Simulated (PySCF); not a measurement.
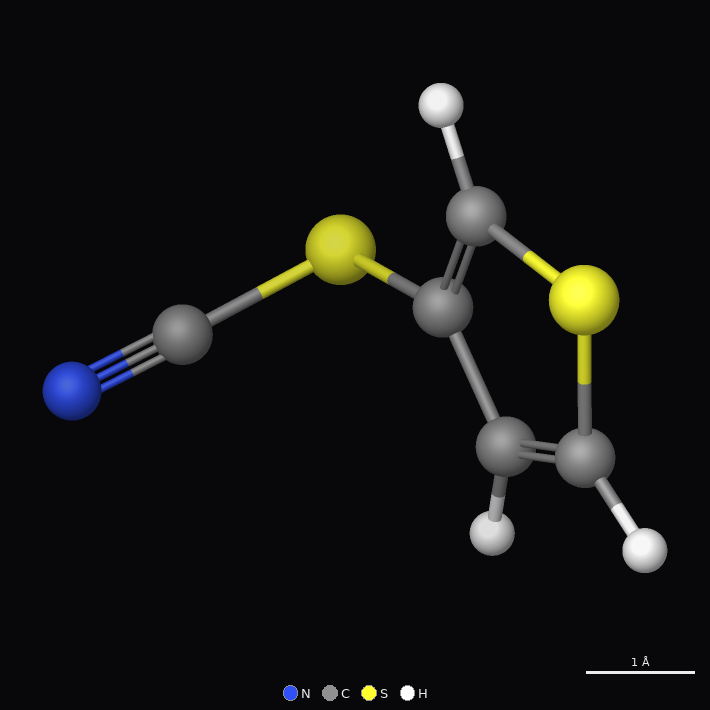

A ball-and-stick model of a molecule. Double and triple bonds are drawn as two and three sticks.

The geometry was computed by an optimisation with PBE0-D3(BJ)/def2-SVP. No frequency run is at hand to confirm it as a minimum.

Which formula does it have?

Answer. C5H3NS2, 11 atoms: 5 carbon, 3 hydrogen, 1 nitrogen and 2 sulfur.

Does it have rings?

Answer. Independent rings (smallest set): 1 of 5 members, 1 of them aromatic.

Count the bonded pairs by element.

Answer. 4 C–S, 3 C–C, 3 C–H, 1 C–N.

More results for the same structure follow; atom numbers are the same in all pictures, views and colours differ.

Geometry

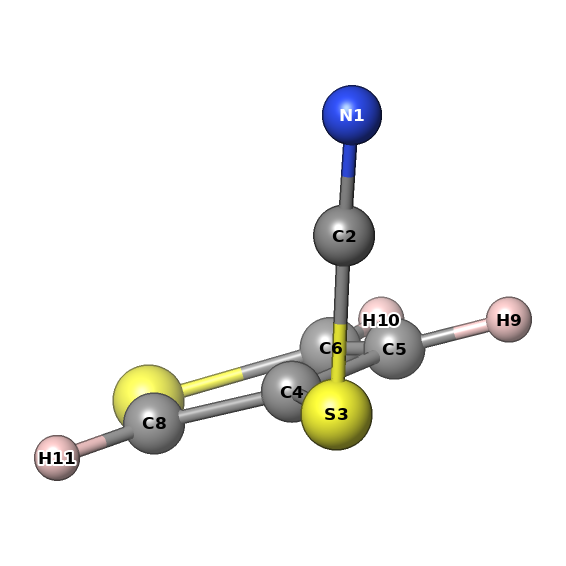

C4 lies behind S3. The molecule seen a little off the S3–C4 bond, S3 in front. Distant atoms are faded towards the background colour. No frequency run is at hand to confirm it as a minimum.

What is the torsion angle C2–S3–C4–C5? The sign is positive where the front bond must turn clockwise to cover the back bond.

Answer. 77°, synclinal (gauche).

Electronic properties

No frequency run is at hand to confirm it as a minimum. Properties computed with ωB97X-D/pcSseg-1, gas phase (PySCF 2.14.0).

Give the dipole moment at this level.

Answer. 4.21 D.

Estimate the HOMO energy (Kohn–Sham orbital).

Answer. −9.48 eV.

Give the LUMO energy (Kohn–Sham orbital) at this level.

Answer. 0.38 eV.

Ring current

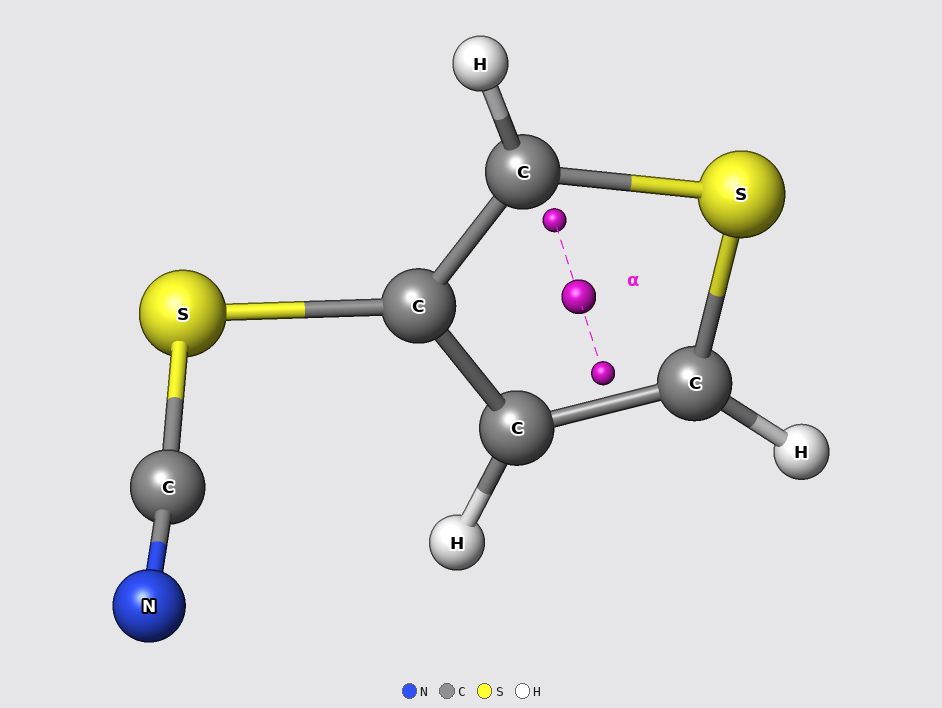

The small points mark where nucleus-independent chemical shifts (NICS) were computed: at the centre of each lettered ring and 1 Å above and below it. No frequency run is at hand to confirm it as a minimum. Properties computed with GIAO LC-wPBE/pcSseg-1 NMR shielding, non-relativistic, gas phase (PySCF 2.14.0).

Give NICS(0), NICS(1) and the out-of-plane component NICS(1)zz for each ring (means of the two sides).

```json
{"ring": "α", "members": "C4S", "NICS(0)": "−12.3", "NICS(1)": "−11.3", "NICS(1)zz": "−26.4"}
```

Values in ppm.

What do the values say about the ring currents?

Answer. Ring α: diatropic, as in an aromatic ring. NICS is one index among several.

NMR shielding

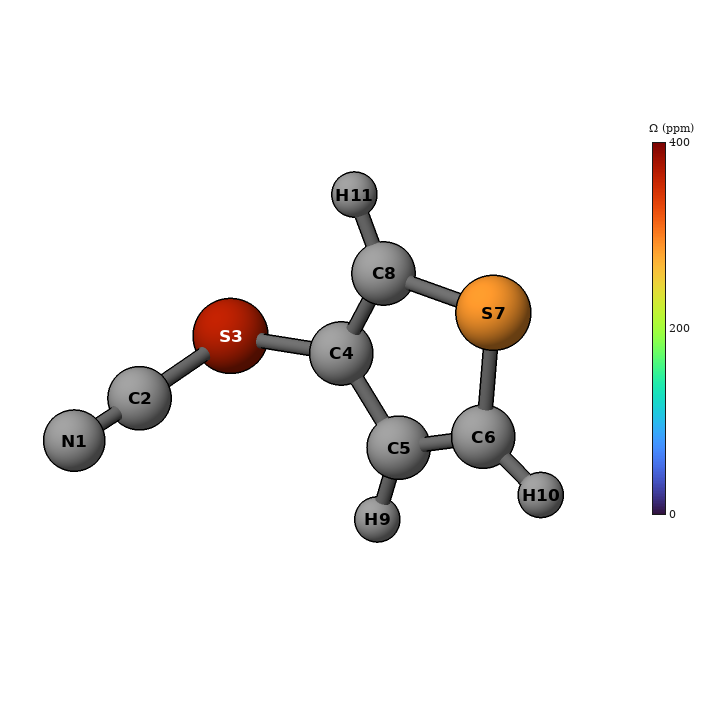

The S atoms are coloured by the span of their shielding tensor. No frequency run is at hand to confirm it as a minimum. Method: GIAO LC-wPBE/pcSseg-1 NMR shielding, non-relativistic, gas phase (PySCF 2.14.0). Principal shieldings σ11 ≤ σ22 ≤ σ33, span Ω = σ33 − σ11, skew κ = 3(σiso − σ22)/Ω.

Which S atom has the most anisotropic shielding?

Answer. S3, with a span of 363 ppm.

Give the shielding tensors of the S atoms.

| atom | σ11 | σ22 | σ33 | σiso | Ω | κ |
| --- | --- | --- | --- | --- | --- | --- |
| S3 | 400.6 | 446.9 | 763.9 | 537.1 | 363.3 | 0.75 |
| S7 | 114.1 | 256.0 | 400.4 | 256.8 | 286.3 | 0.01 |

Shieldings and span in ppm.

Wall-clock times with 11 atoms in the input: wB97X-D/pcSseg-1 NMR shielding, 29 s; LC-wPBE/pcSseg-1 NMR shielding, 41 s; PBE0-D3(BJ)/def2-SVP geometry optimisation, 2.5 min. They ran on one thread (processor not recorded). The times give a sense of scale, and aren't a controlled comparison.
